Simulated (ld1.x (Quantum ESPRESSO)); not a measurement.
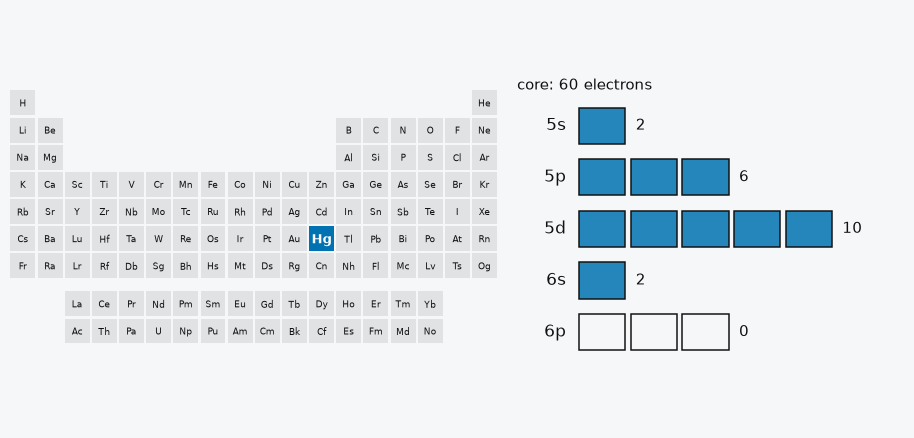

Left, the place of mercury in the periodic table; right, the valence shells of the reference configuration: a box for each of the 2l + 1 orbitals, shaded by the share of the shell that is filled, with the electron count at the right.

**Pseudopotential generation for Hg (part 1 of 2)**

System: mercury (Hg, Z = 80), core [Kr] 4d10 4f14, reference valence 5s2 5p6 5d10 6s2 6p0, valence charge 20.
Method: TM potential, PBEsol, scalar-relativistic, made with ld1.x (Quantum ESPRESSO) 7.5.

### Input file
```
 &input
   title='Hg', zed=80., rel=1, dft='PBESOL', iswitch=3,
   config='[Xe] 4f14 5d10 6s2 6p0',
   nld=3, rlderiv=2.25, eminld=-11.0, emaxld=5.0, deld=0.04
 /
 &inputp
   pseudotype=2, tm=.true., lloc=0,
   nlcc=.true.,
   file_pseudopw='Hg.UPF', file_wfcaegen='ae.wfc', file_wfcncgen='nc.wfc', file_beta='beta', file_chi='chi'
 /
3
5P  2  1   6.00   0.00  0.95  0.95  0.0
5D  3  2  10.00   0.00  2.05  2.05  0.0
5S  1  0   2.00   0.00  1.15  1.15  0.0
 &test
   configts(1)='5s2 5p6 5d10 6s2 6p0'
 /
```

### Input of the test run
```
 &input
   title='Hg', zed=80., rel=1, dft='PBESOL', iswitch=2,
   config='[Xe] 4f14 5d10 6s2 6p0'
 /
 &test
   file_pseudo='Hg.UPF', nconf=8,
   configts(1)='5s2 5p6 5d10 6s2 6p0',
   configts(2)='5s2 5p6 5d10 6s1 6p0',
   configts(3)='5s2 5p6 5d10 6s0 6p0',
   configts(4)='5s2 5p6 5d9 6s0 6p0',
   configts(5)='5s2 5p6 5d10 6s1 6p1',
   configts(6)='5s2 5p6 5d9 6s2 6p0',
   configts(7)='5s2 5p6 5d10 6s0 6p1',
   configts(8)='5s2 5p5 5d10 6s2 6p0'
 /
```

Run as:
```bash
ld1.x < Hg.in > Hg.out
```

### Output
```
     Program LD1 v.7.5
     --------------------------- All-electron run ----------------------------

     Hg
     scalar relativistic calculation

     atomic number is 80.00
     dft =PBESOL   lsd =0 sic =0 latt =0  beta=0.20 tr2=1.0E-14
     Exchange-correlation= PBESOL
                           (   1   4  10   8   0   0   0)
     mesh =1279 r(mesh) =  98.78773 a.u. xmin = -7.00 dx = 0.01250
     1 Ry =  13.60569312 eV, c = 137.03599908

     n l     nl                  e(Ry)          e(Ha)          e(eV)
     1 0     1S 1( 2.00)     -6112.0823     -3056.0411    -83159.1160
     2 0     2S 1( 2.00)     -1083.2697      -541.6348    -14738.6350
     2 1     2P 1( 6.00)      -934.0838      -467.0419    -12708.8578
     3 0     3S 1( 2.00)      -257.0488      -128.5244     -3497.3267
     3 1     3P 1( 6.00)      -213.9582      -106.9791     -2911.0493
     4 0     4S 1( 2.00)       -56.4916       -28.2458      -768.6071
     4 1     4P 1( 6.00)       -42.3662       -21.1831      -576.4209
     3 2     3D 1(10.00)      -168.6479       -84.3239     -2294.5714
     5 0     5S 1( 2.00)        -8.6910        -4.3455      -118.2468
     5 1     5P 1( 6.00)        -4.8900        -2.4450       -66.5325
     4 2     4D 1(10.00)       -25.6211       -12.8105      -348.5925
     4 3     4F 1(14.00)        -7.0528        -3.5264       -95.9583
     5 2     5D 1(10.00)        -0.7261        -0.3631        -9.8792
     6 0     6S 1( 2.00)        -0.5046        -0.2523        -6.8660
     6 1     6P 1( 0.00)        -0.0728        -0.0364        -0.9906

     final scf error:  3.7E-15 reached in  35 iterations

     Etot =  -39234.697966 Ry,  -19617.348983 Ha, -533815.260292 eV

     Ekin =   44053.370571 Ry,   22026.685286 Ha,  599376.641028 eV
     Encl =  -97767.839359 Ry,  -48883.919680 Ha,-1330199.219623 eV
     Eh   =   15209.693376 Ry,    7604.846688 Ha,  206938.420565 eV
     Exc  =    -729.922553 Ry,    -364.961277 Ha,   -9931.102262 eV

     normalization and overlap integrals

     s(1S/1S) =  1.000000  <r> =   0.0166  <r2> =    0.0004  r(max) =   0.0102
     s(2S/2S) =  1.000000  <r> =   0.0699  <r2> =    0.0058  r(max) =   0.0589
     s(2P/2P) =  1.000000  <r> =   0.0633  <r2> =    0.0049  r(max) =   0.0488
     s(3S/3S) =  1.000000  <r> =   0.1807  <r2> =    0.0373  r(max) =   0.1662
     s(3P/3P) =  1.000000  <r> =   0.1822  <r2> =    0.0385  r(max) =   0.1662
     s(4S/4S) =  1.000000  <r> =   0.3993  <r2> =    0.1799  r(max) =   0.3746
     s(4P/4P) =  1.000000  <r> =   0.4256  <r2> =    0.2058  r(max) =   0.3938
     s(3D/3D) =  1.000000  <r> =   0.1651  <r2> =    0.0319  r(max) =   0.1361
     s(5S/5S) =  1.000000  <r> =   0.9010  <r2> =    0.9108  r(max) =   0.8232
     s(5P/5P) =  1.000000  <r> =   1.0394  <r2> =    1.2220  r(max) =   0.9328
     s(4D/4D) =  1.000000  <r> =   0.4490  <r2> =    0.2329  r(max) =   0.4037
     s(4F/4F) =  1.000000  <r> =   0.4826  <r2> =    0.2811  r(max) =   0.3653
     s(5D/5D) =  1.000000  <r> =   1.5000  <r2> =    2.6897  r(max) =   1.1682
     s(6S/6S) =  1.000000  <r> =   2.6813  <r2> =    8.2718  r(max) =   2.2100
     s(6P/6P) =  1.000000  <r> =   4.5556  <r2> =   25.2674  r(max) =   3.2559

     ------------------------ End of All-electron run ------------------------

     --------------------- Generating NC pseudopotential ---------------------

      Generating local pot.: lloc=0, matching radius rcloc =   1.1500

      Computing core charge for nlcc:

       r > 0.72 : true rho core
       r < 0.72 : rho core = a sin(br)/r    a=  58.02  b=   3.74

      Integrated core pseudo-charge :  16.58

      Wfc   5P  rcut= 0.945  Using Troullier-Martins method

      Wfc   5D  rcut= 2.050  Using Troullier-Martins method

     ------------------- End of pseudopotential generation -------------------

     --------------------------- All-electron run ----------------------------

     Hg
     scalar relativistic calculation

     atomic number is 80.00
     dft =PBESOL   lsd =0 sic =0 latt =0  beta=0.20 tr2=1.0E-14
     Exchange-correlation= PBESOL
                           (   1   4  10   8   0   0   0)
     mesh =1279 r(mesh) =  98.78773 a.u. xmin = -7.00 dx = 0.01250
     1 Ry =  13.60569312 eV, c = 137.03599908

     n l     nl                  e(Ry)          e(Ha)          e(eV)
     1 0     1S 1( 2.00)     -6112.0823     -3056.0411    -83159.1160
     2 0     2S 1( 2.00)     -1083.2697      -541.6348    -14738.6350
     2 1     2P 1( 6.00)      -934.0838      -467.0419    -12708.8578
     3 0     3S 1( 2.00)      -257.0488      -128.5244     -3497.3267
     3 1     3P 1( 6.00)      -213.9582      -106.9791     -2911.0493
     4 0     4S 1( 2.00)       -56.4916       -28.2458      -768.6071
     4 1     4P 1( 6.00)       -42.3662       -21.1831      -576.4209
     3 2     3D 1(10.00)      -168.6479       -84.3239     -2294.5714
     5 0     5S 1( 2.00)        -8.6910        -4.3455      -118.2468
     5 1     5P 1( 6.00)        -4.8900        -2.4450       -66.5325
     4 2     4D 1(10.00)       -25.6211       -12.8105      -348.5925
     4 3     4F 1(14.00)        -7.0528        -3.5264       -95.9583
     5 2     5D 1(10.00)        -0.7261        -0.3631        -9.8792
     6 0     6S 1( 2.00)        -0.5046        -0.2523        -6.8660
     6 1     6P 1( 0.00)        -0.0728        -0.0364        -0.9906

     final scf error:  3.7E-15 reached in  35 iterations

     Etot =  -39234.697966 Ry,  -19617.348983 Ha, -533815.260292 eV

     Ekin =   44053.370571 Ry,   22026.685286 Ha,  599376.641028 eV
     Encl =  -97767.839359 Ry,  -48883.919680 Ha,-1330199.219623 eV
     Eh   =   15209.693376 Ry,    7604.846688 Ha,  206938.420565 eV
     Exc  =    -729.922553 Ry,    -364.961277 Ha,   -9931.102262 eV

     normalization and overlap integrals

     s(1S/1S) =  1.000000  <r> =   0.0166  <r2> =    0.0004  r(max) =   0.0102
     s(2S/2S) =  1.000000  <r> =   0.0699  <r2> =    0.0058  r(max) =   0.0589
     s(2P/2P) =  1.000000  <r> =   0.0633  <r2> =    0.0049  r(max) =   0.0488
     s(3S/3S) =  1.000000  <r> =   0.1807  <r2> =    0.0373  r(max) =   0.1662
     s(3P/3P) =  1.000000  <r> =   0.1822  <r2> =    0.0385  r(max) =   0.1662
     s(4S/4S) =  1.000000  <r> =   0.3993  <r2> =    0.1799  r(max) =   0.3746
     s(4P/4P) =  1.000000  <r> =   0.4256  <r2> =    0.2058  r(max) =   0.3938
     s(3D/3D) =  1.000000  <r> =   0.1651  <r2> =    0.0319  r(max) =   0.1361
     s(5S/5S) =  1.000000  <r> =   0.9010  <r2> =    0.9108  r(max) =   0.8232
     s(5P/5P) =  1.000000  <r> =   1.0394  <r2> =    1.2220  r(max) =   0.9328
     s(4D/4D) =  1.000000  <r> =   0.4490  <r2> =    0.2329  r(max) =   0.4037
     s(4F/4F) =  1.000000  <r> =   0.4826  <r2> =    0.2811  r(max) =   0.3653
     s(5D/5D) =  1.000000  <r> =   1.5000  <r2> =    2.6897  r(max) =   1.1682
     s(6S/6S) =  1.000000  <r> =   2.6813  <r2> =    8.2718  r(max) =   2.2100
     s(6P/6P) =  1.000000  <r> =   4.5556  <r2> =   25.2674  r(max) =   3.2559

     ------------------------ End of All-electron run ------------------------

     Computing logarithmic derivative in   2.25183
     Computing logarithmic derivative in   2.25183
     Computing the partial wave expansion
       no projector for channel:   0
     R is outside the sphere for l=    1 j= 0.00
     R is outside the sphere for l=    2 j= 0.00

     ---------------------- Testing the pseudopotential ----------------------

     Hg
     scalar relativistic calculation

     atomic number is 80.00   valence charge is 20.00
     dft =PBESOL   lsd =0 sic =0 latt =0  beta=0.20 tr2=1.0E-14
     mesh =1279 r(mesh) =  98.78773 xmin = -7.00 dx = 0.01250

     n l     nl             e AE (Ry)        e PS (Ry)    De AE-PS (Ry)
     1 0     5S   1( 2.00)       -8.69098       -8.69104        0.00005
     2 1     5P   1( 6.00)       -4.89005       -4.89015        0.00010
     3 2     5D   1(10.00)       -0.72611       -0.72611        0.00000
     2 0     6S   1( 2.00)       -0.50464       -0.54477        0.04013  !
     3 1     6P   1( 0.00)       -0.07281       -0.07464        0.00183

     eps = 9.7E-15  iter = 19

     Etot =  -39234.697966 Ry,  -19617.348983 Ha, -533815.260292 eV
     Etotps =  -354.917362 Ry,    -177.458681 Ha,   -4828.896716 eV

     Ekin =      96.339288 Ry,      48.169644 Ha,    1310.762787 eV
     Encl =    -643.914183 Ry,    -321.957091 Ha,   -8760.898768 eV
     Ehrt =     262.308532 Ry,     131.154266 Ha,    3568.889392 eV
     Ecxc =     -78.618130 Ry,     -39.309065 Ha,   -1069.654150 eV
     (Ecc =     -43.944607 Ry,     -21.972303 Ha,    -597.896833 eV)
     Epseu=       8.967130 Ry,       4.483565 Ha,     122.004022 eV

     ---------------------- End of pseudopotential test ----------------------
```

### Output of the test run (extracts)
```
     ---------------------- Testing the pseudopotential ----------------------

     Hg
     scalar relativistic calculation

     atomic number is 80.00   valence charge is 20.00
     dft =PBESOL   lsd =0 sic =0 latt =0  beta=0.20 tr2=1.0E-14
     mesh =1279 r(mesh) =  98.78773 xmin = -7.00 dx = 0.01250

     n l     nl             e AE (Ry)        e PS (Ry)    De AE-PS (Ry)
     1 0     5S   1( 2.00)       -8.69098       -8.69104        0.00005
     2 1     5P   1( 6.00)       -4.89005       -4.89015        0.00010
     3 2     5D   1(10.00)       -0.72611       -0.72611        0.00000
     2 0     6S   1( 2.00)       -0.50464       -0.54477        0.04013  !
     3 1     6P   1( 0.00)       -0.07281       -0.07464        0.00183

     eps = 8.1E-15  iter = 19

     Etot =  -39234.697965 Ry,  -19617.348983 Ha, -533815.260291 eV
     Etotps =  -354.917362 Ry,    -177.458681 Ha,   -4828.896710 eV

     Ekin =      96.339288 Ry,      48.169644 Ha,    1310.762793 eV
     Encl =    -643.914183 Ry,    -321.957091 Ha,   -8760.898768 eV
     Ehrt =     262.308532 Ry,     131.154266 Ha,    3568.889391 eV
     Ecxc =     -78.618130 Ry,     -39.309065 Ha,   -1069.654150 eV
     (Ecc =     -43.944607 Ry,     -21.972303 Ha,    -597.896833 eV)
     Epseu=       8.967130 Ry,       4.483565 Ha,     122.004023 eV

     ---------------------- End of pseudopotential test ----------------------

     ---------------------- Testing the pseudopotential ----------------------

     Hg
     scalar relativistic calculation

     atomic number is 80.00   valence charge is 20.00
     dft =PBESOL   lsd =0 sic =0 latt =0  beta=0.20 tr2=1.0E-14
     mesh =1279 r(mesh) =  98.78773 xmin = -7.00 dx = 0.01250

     n l     nl             e AE (Ry)        e PS (Ry)    De AE-PS (Ry)
     1 0     5S   1( 2.00)       -9.35901       -9.39259        0.03359  !
     2 1     5P   1( 6.00)       -5.56044       -5.59116        0.03072  !
     3 2     5D   1(10.00)       -1.38732       -1.41446        0.02714  !
     2 0     6S   1( 1.00)       -1.08493       -1.15988        0.07496  !
     3 1     6P   1( 0.00)       -0.54270       -0.57155        0.02885  !

     eps = 6.8E-15  iter = 16

     Etot =  -39233.908605 Ry,  -19616.954302 Ha, -533804.520493 eV
     Etotps =  -354.070542 Ry,    -177.035271 Ha,   -4817.375138 eV
     dEtot_ae =       0.789361 Ry
     dEtot_ps =       0.846820 Ry,   Delta E=      -0.057459 Ry

     Ekin =      96.423712 Ry,      48.211856 Ha,    1311.911433 eV
     Encl =    -630.357252 Ry,    -315.178626 Ha,   -8576.447323 eV
     Ehrt =     248.786213 Ry,     124.393106 Ha,    3384.908862 eV
     Ecxc =     -77.998191 Ry,     -38.999096 Ha,   -1061.219454 eV
     (Ecc =     -43.944607 Ry,     -21.972303 Ha,    -597.896833 eV)
     Epseu=       9.074976 Ry,       4.537488 Ha,     123.471344 eV

     ---------------------- End of pseudopotential test ----------------------

     ---------------------- Testing the pseudopotential ----------------------

     Hg
     scalar relativistic calculation

     atomic number is 80.00   valence charge is 20.00
     dft =PBESOL   lsd =0 sic =0 latt =0  beta=0.20 tr2=1.0E-14
     mesh =1279 r(mesh) =  98.78773 xmin = -7.00 dx = 0.01250

     n l     nl             e AE (Ry)        e PS (Ry)    De AE-PS (Ry)
     1 0     5S   1( 2.00)      -10.10401      -10.17426        0.07025  !
     2 1     5P   1( 6.00)       -6.30692       -6.37018        0.06326  !
     3 2     5D   1(10.00)       -2.11751       -2.17331        0.05580  !
     2 0     6S   1( 0.00)       -1.71682       -1.83176        0.11494  !
     3 1     6P   1( 0.00)       -1.08311       -1.14669        0.06357  !

     eps = 6.0E-15  iter = 15

     Etot =  -39232.511818 Ry,  -19616.255909 Ha, -533785.516241 eV
     Etotps =  -352.578778 Ry,    -176.289389 Ha,   -4797.078657 eV
     dEtot_ae =       2.186147 Ry
     dEtot_ps =       2.338584 Ry,   Delta E=      -0.152436 Ry

     Ekin =      96.318543 Ry,      48.159272 Ha,    1310.480542 eV
     Encl =    -615.318110 Ry,    -307.659055 Ha,   -8371.829383 eV
     Ehrt =     234.509922 Ry,     117.254961 Ha,    3190.670033 eV
     Ecxc =     -77.299278 Ry,     -38.649639 Ha,   -1051.710261 eV
     (Ecc =     -43.944607 Ry,     -21.972303 Ha,    -597.896833 eV)
     Epseu=       9.210145 Ry,       4.605073 Ha,     125.310412 eV

     ---------------------- End of pseudopotential test ----------------------
```

(Continued in part 2.) Outcome of the run: generated; the pseudo-atom misses its reference levels by up to 0.55 eV (6s, which has no pseudo-wave of its own).

The calculation behind this took 2.5 s of wall time on one thread (processor not recorded).
